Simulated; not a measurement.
# Amorphous Ta₂O₅: a cell of the computed structure

Amorphous Ta₂O₅ at 6.98 g/cm³. 77 atoms were held at 3200 K for 0.7 ps with the machine-learned potential MACE-MP-0b2 and cooled to 300 K within 2.7 ps, a quench that leaves the atoms little time to order. After that the atoms were relaxed with PBE in the fixed cell. The frame is the periodic cell; solids at its faces reach over the edge.

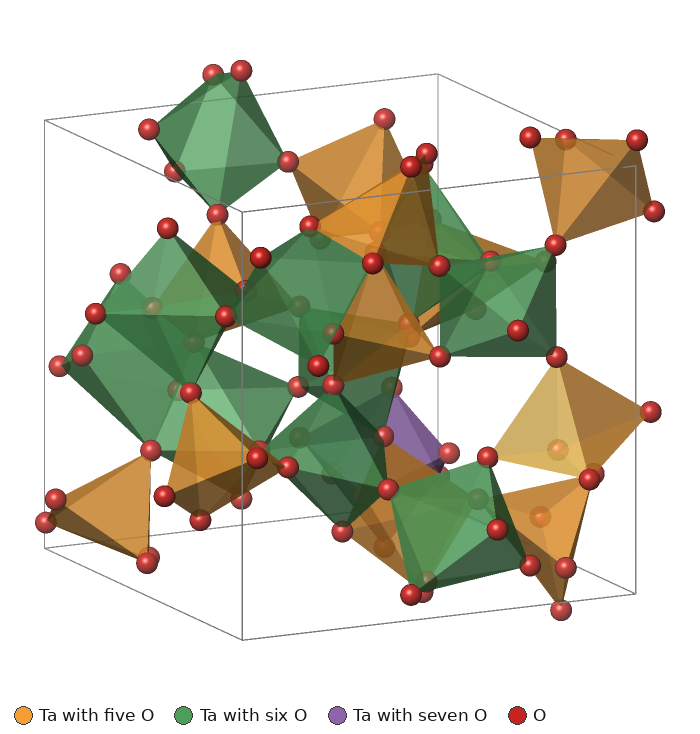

Each solid has a Ta atom inside and that atom's O neighbours at its corners; the colour tells how many there are. 11 of the 22 Ta atoms have five neighbours, 10 six and 1 seven. Of the 64 pairs of neighbouring polyhedra, 50 share a corner, 13 an edge and 1 a face.

Measured cost: 74 s on 4 threads of AMD EPYC 9B14 (Zen 4), shared host (relaxation of atoms, PBE, Ta2O5, 77 atoms, k-mesh 1×1×1, cutoff 420 eV).
